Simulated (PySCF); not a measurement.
**Geometry relaxation, with input and output: C$_{9}$H$_{16}$N (charge +1)**

System: C$_{9}$H$_{16}$N, charge +1.
Method: PBE0-D3(BJ)/def2-SVP geometry optimisation, gas phase (PySCF 2.14.0).

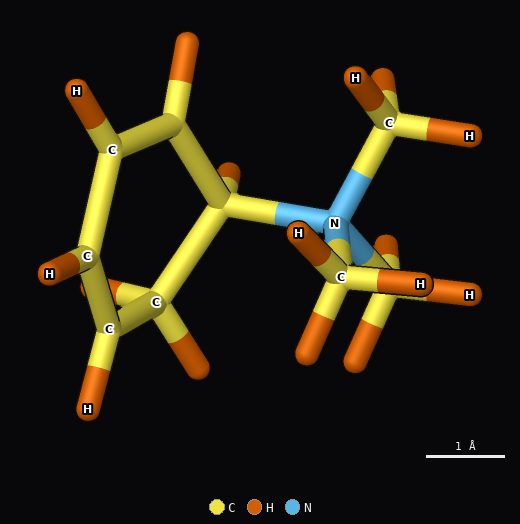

The starting structure (stick view, seen at a tilt).

### Input file
```
{"job": {"xc": "PBE0", "basis": "def2-SVP", "d3": "d3bj", "grid": 1, "kind": "geom"}, "charge": 1, "multiplicity": 1}
C      1.379491     0.214638    -0.957522
C      0.992882    -0.983398    -0.511185
C     -0.227918    -1.148865     0.352667
C     -1.230144    -0.030187     0.064931
C     -0.605415     1.312745    -0.168550
C      0.628255     1.415567    -0.662599
H      2.258540     0.308188    -1.575493
H      1.536361    -1.875846    -0.777536
H     -0.698169    -2.111819     0.132362
H     -1.741379    -0.304047    -0.865731
H     -2.007964     0.030876     0.824900
H     -1.223794     2.177751     0.008583
H      1.074230     2.369993    -0.887479
N      0.163824    -1.256351     1.838290
C      1.231399    -2.265001     1.984404
C     -0.991328    -1.695867     2.640783
C      0.658446     0.029470     2.357271
H      1.459576    -2.411930     3.038575
H      0.913478    -3.216022     1.561179
H      2.134878    -1.933852     1.477782
H     -0.691088    -1.822911     3.679674
H     -1.792575    -0.962028     2.607988
H     -1.370317    -2.646853     2.270101
H      0.999431    -0.092620     3.384211
H     -0.127258     0.780301     2.334430
H      1.490173     0.377096     1.748368
```

The first line tells a small driver script what to run in PySCF; the rest is the geometry in Å.

Run on 1 CPU thread, shared host.

Run as:
```bash
OMP_NUM_THREADS=1 python <driver script> task.json out
```

### Log
```
step   0  E = -406.31006044  max force = 0.011445
step   1  E = -406.31319748  max force = 0.002773
step   2  E = -406.31325353  max force = 0.000225
step   3  E = -406.31325355  max force = 0.000177
optimisation converged
```

### Trajectory as extended XYZ (Å, eV, eV/Å), 4 frames, from step=0 to step=3
```
26
Properties=species:S:1:pos:R:3:forces:R:3 step=0 energy=-11056.25990
C     1.3795    0.2146   -0.9575   -0.1925   0.2699   0.0485
C     0.9929   -0.9834   -0.5112   -0.3052  -0.4300   0.3238
C    -0.2279   -1.1489    0.3527   -0.0271   0.4691  -0.5885
C    -1.2301   -0.0302    0.0649    0.5805   0.1040   0.1832
C    -0.6054    1.3128   -0.1686   -0.3410  -0.3951   0.0783
C     0.6283    1.4156   -0.6626    0.1467  -0.0906  -0.0523
H     2.2585    0.3082   -1.5755    0.4629  -0.0486  -0.3069
H     1.5364   -1.8759   -0.7775    0.3213  -0.3823  -0.1720
H    -0.6982   -2.1118    0.1324   -0.0762  -0.2007   0.0996
H    -1.7414   -0.3040   -0.8657   -0.1996  -0.1710  -0.2129
H    -2.0080    0.0309    0.8249   -0.3335  -0.0386   0.1852
H    -1.2238    2.1778    0.0086   -0.2550   0.5202   0.0663
H     1.0742    2.3700   -0.8875    0.1416   0.5319  -0.1158
N     0.1638   -1.2564    1.8383   -0.0415  -0.0950   0.0166
C     1.2314   -2.2650    1.9844    0.3288  -0.2617   0.0413
C    -0.9913   -1.6959    2.6408   -0.3463  -0.1002   0.1843
C     0.6584    0.0295    2.3573    0.1973   0.3919   0.1951
H     1.4596   -2.4119    3.0386   -0.0388   0.0442   0.3234
H     0.9135   -3.2160    1.5612   -0.1924  -0.2344  -0.1673
H     2.1349   -1.9339    1.4778    0.1803   0.1712  -0.1673
H    -0.6911   -1.8229    3.6797    0.1792   0.0059   0.2559
H    -1.7926   -0.9620    2.6080   -0.1593   0.2683  -0.0917
H    -1.3703   -2.6469    2.2701   -0.0198  -0.2654  -0.1967
H     0.9994   -0.0926    3.3842    0.0579  -0.1689   0.2904
H    -0.1273    0.7803    2.3344   -0.2660   0.1084  -0.0138
H     1.4902    0.3771    1.7484    0.1977  -0.0024  -0.2065
26
Properties=species:S:1:pos:R:3:forces:R:3 step=1 energy=-11056.34526
C     1.3680    0.2391   -0.9892    0.1121  -0.0605  -0.0469
C     1.0064   -0.9689   -0.5126    0.0397   0.0117  -0.0587
C    -0.2139   -1.1199    0.3411   -0.0192  -0.1240   0.1426
C    -1.2219   -0.0060    0.0852   -0.1137  -0.0095  -0.0754
C    -0.6324    1.3394   -0.1988    0.0030   0.0729   0.0488
C     0.6004    1.4442   -0.7204   -0.0024   0.1052   0.0021
H     2.2624    0.3172   -1.6163   -0.0458   0.0034   0.0271
H     1.5831   -1.8594   -0.7739   -0.0157   0.0241   0.0137
H    -0.6931   -2.0920    0.1478    0.0011   0.0333  -0.0157
H    -1.7750   -0.3152   -0.8254    0.0186   0.0174   0.0594
H    -1.9992    0.0474    0.8628    0.0316  -0.0178  -0.0235
H    -1.2536    2.2251   -0.0333    0.0148  -0.0442  -0.0217
H     1.0213    2.4176   -0.9849   -0.0215  -0.0409  -0.0072
N     0.1771   -1.2648    1.8553   -0.0025   0.0240  -0.0140
C     1.2353   -2.3052    1.9875   -0.0457   0.0155  -0.0091
C    -1.0067   -1.7037    2.6415    0.0313   0.0138  -0.0212
C     0.6976    0.0137    2.4109   -0.0216  -0.0417  -0.0217
H     1.4358   -2.4651    3.0533    0.0101  -0.0146   0.0101
H     0.8850   -3.2397    1.5318   -0.0001  -0.0053  -0.0102
H     2.1448   -1.9598    1.4862    0.0275  -0.0013  -0.0014
H    -0.7066   -1.8294    3.6886   -0.0098  -0.0077   0.0184
H    -1.7974   -0.9491    2.5830   -0.0072   0.0035   0.0012
H    -1.3710   -2.6584    2.2433   -0.0097  -0.0077  -0.0018
H     1.0419   -0.1628    3.4373    0.0078   0.0031   0.0089
H    -0.0991    0.7634    2.4096   -0.0135   0.0284   0.0118
H     1.5298    0.3544    1.7865    0.0309   0.0189  -0.0158
26
Properties=species:S:1:pos:R:3:forces:R:3 step=2 energy=-11056.34679
C     1.3658    0.2396   -0.9907   -0.0054   0.0008  -0.0042
C     1.0050   -0.9680   -0.5130    0.0064  -0.0051   0.0050
C    -0.2144   -1.1227    0.3468   -0.0024   0.0114   0.0012
C    -1.2255   -0.0093    0.0876   -0.0002  -0.0031   0.0050
C    -0.6368    1.3379   -0.1967    0.0016   0.0078   0.0021
C     0.5941    1.4452   -0.7228    0.0049  -0.0026   0.0080
H     2.2571    0.3193   -1.6194   -0.0033   0.0000   0.0021
H     1.5831   -1.8576   -0.7722   -0.0030   0.0057   0.0019
H    -0.6933   -2.0932    0.1504    0.0003  -0.0019   0.0017
H    -1.7793   -0.3194   -0.8197   -0.0008  -0.0003   0.0011
H    -2.0003    0.0419    0.8664    0.0053  -0.0004  -0.0035
H    -1.2624    2.2203   -0.0376    0.0009  -0.0062  -0.0041
H     1.0100    2.4176   -0.9949   -0.0047  -0.0046  -0.0040
N     0.1797   -1.2631    1.8564   -0.0024  -0.0041  -0.0116
C     1.2305   -2.3114    1.9857    0.0014  -0.0025   0.0004
C    -1.0041   -1.6931    2.6473   -0.0020   0.0034   0.0029
C     0.7104    0.0134    2.4060    0.0032   0.0029  -0.0001
H     1.4266   -2.4827    3.0513   -0.0010  -0.0019  -0.0053
H     0.8762   -3.2403    1.5207    0.0007   0.0079  -0.0001
H     2.1462   -1.9696    1.4914   -0.0027  -0.0030   0.0040
H    -0.7037   -1.8213    3.6946   -0.0004  -0.0014  -0.0054
H    -1.7903   -0.9332    2.5912    0.0061  -0.0052   0.0004
H    -1.3771   -2.6456    2.2502   -0.0014   0.0056   0.0030
H     1.0629   -0.1640    3.4301    0.0000   0.0024  -0.0057
H    -0.0827    0.7684    2.4122    0.0043  -0.0018   0.0030
H     1.5404    0.3514    1.7750   -0.0055  -0.0038   0.0023
26
Properties=species:S:1:pos:R:3:forces:R:3 step=3 energy=-11056.34679
C     1.3608    0.2398   -0.9934   -0.0076   0.0025   0.0046
C     1.0021   -0.9674   -0.5132   -0.0047   0.0032   0.0024
C    -0.2158   -1.1220    0.3488    0.0006   0.0060  -0.0074
C    -1.2278   -0.0087    0.0921    0.0091   0.0022   0.0004
C    -0.6406    1.3384   -0.1962    0.0025  -0.0069   0.0000
C     0.5890    1.4454   -0.7255   -0.0010  -0.0075  -0.0002
H     2.2509    0.3196   -1.6235    0.0020  -0.0002  -0.0026
H     1.5804   -1.8566   -0.7721    0.0011  -0.0021  -0.0008
H    -0.6953   -2.0924    0.1532    0.0007  -0.0014   0.0013
H    -1.7853   -0.3197   -0.8124   -0.0018  -0.0011  -0.0026
H    -1.9993    0.0431    0.8737   -0.0019   0.0015   0.0031
H    -1.2673    2.2200   -0.0392   -0.0014   0.0032   0.0004
H     1.0023    2.4171   -1.0026    0.0008   0.0021  -0.0012
N     0.1820   -1.2631    1.8565    0.0001  -0.0003   0.0019
C     1.2285   -2.3161    1.9826    0.0014  -0.0017  -0.0007
C    -1.0008   -1.6875    2.6519   -0.0006   0.0005   0.0019
C     0.7201    0.0116    2.4033    0.0026   0.0017   0.0008
H     1.4227   -2.4932    3.0474   -0.0007   0.0002  -0.0007
H     0.8706   -3.2412    1.5130   -0.0003   0.0018   0.0002
H     2.1463   -1.9765    1.4910   -0.0013  -0.0003   0.0002
H    -0.6970   -1.8181    3.6978    0.0017  -0.0006  -0.0024
H    -1.7832   -0.9237    2.5996    0.0013   0.0002   0.0007
H    -1.3804   -2.6376    2.2558   -0.0012   0.0008   0.0003
H     1.0780   -0.1669    3.4252    0.0005  -0.0001  -0.0007
H    -0.0702    0.7695    2.4143    0.0013  -0.0013   0.0004
H     1.5476    0.3466    1.7676   -0.0031  -0.0025   0.0007
```

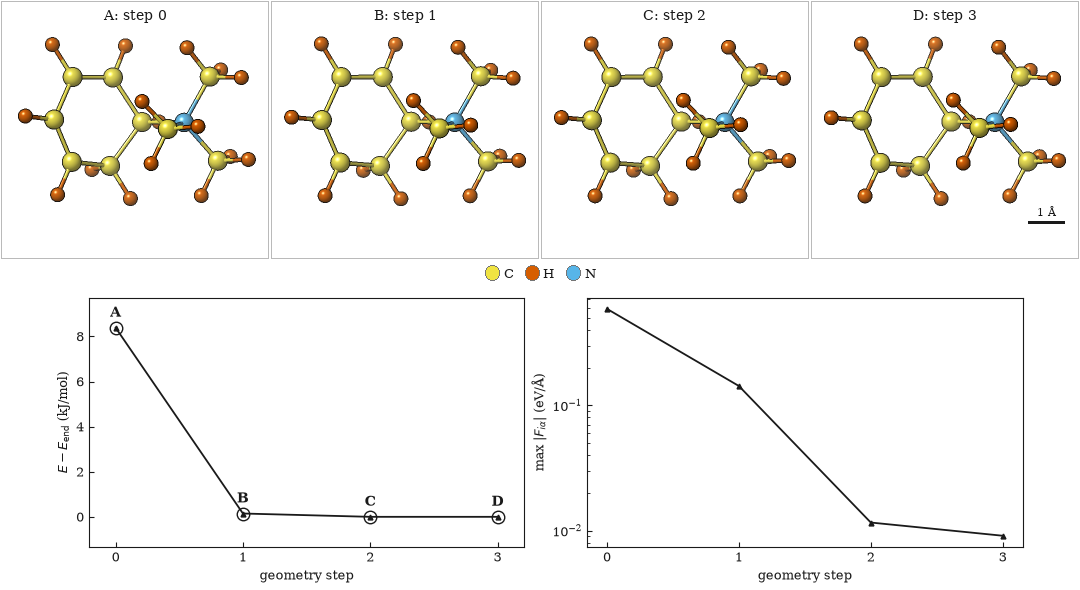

Frames of the relaxation (ball-and-stick view, seen at a tilt) above the curves, on which the letters mark them (steps are counted from 0).

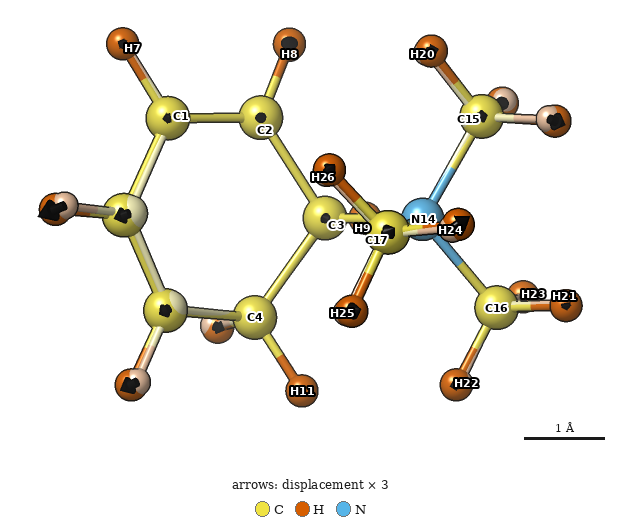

Start (faint) and end (solid) with the displacements as black arrows, magnified 3 times (ball-and-stick view, seen at a tilt). The two geometries are laid on each other by the best rigid fit. After 3 geometry steps the energy has fallen by 8.38 kJ/mol. The largest force component goes from 0.59 to 0.0091 eV/Å. The atom that moves furthest after the best rigid fit is H13 (0.14 Å). By element the largest moves are H 0.14 Å, C 0.08 Å, N 0.02 Å. Distances before and after: C3–N14 1.540 → 1.566 Å, C1–H7 1.079 → 1.093 Å, N14–C15 1.476 → 1.490 Å, N14–C16 1.474 → 1.487 Å. Among the angles that change: H9–C3–N14 104.0° → 101.7°. (Atoms are counted from 1 in the order of the input.)

### Key numbers

```csv
quantity,value
outcome,converged
total energy,−406.313254 hartree
point group,C1
wall time,1.8 min
peak memory,1.1 GiB
```

Hardware used: one thread of Arm Neoverse V2. The machine was shared with other jobs.
